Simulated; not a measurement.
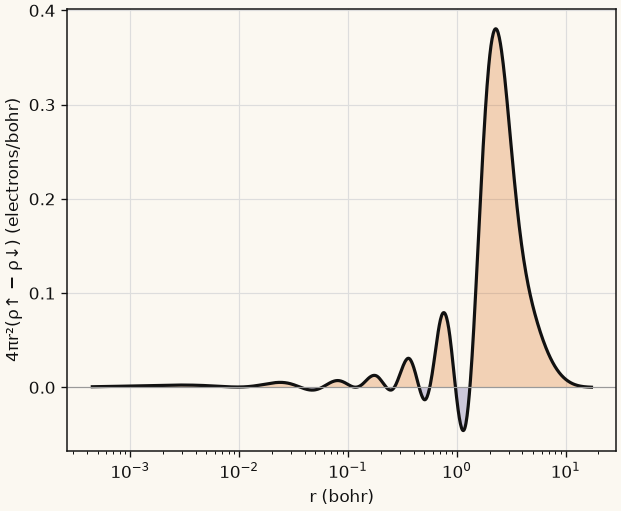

The neutral copernicium atom; electrons: [Rn] 5f14 6d10 7s1.5 7p0.5 (7s: 1 up, 0.5 down, 7p: 0.5 up, 0 down). Theory: scalar-relativistic Kohn-Sham, OLYP, spin-polarised, spherical densities, finite nucleus (computed with the in-house radial solver).

The plot shows the radial spin density.

**What does the plot show?**

The curve integrates to 1 unpaired electron, held by 7s (+0.5) and 7p (+0.5). Its largest value, 0.380 electrons/bohr, lies near r = 2.3 bohr. Regions of the opposite sign hold 0.011 electrons in all, from the polarisation of filled shells.

The run behind this took 0.44 s (wall time) on one thread (processor not recorded).
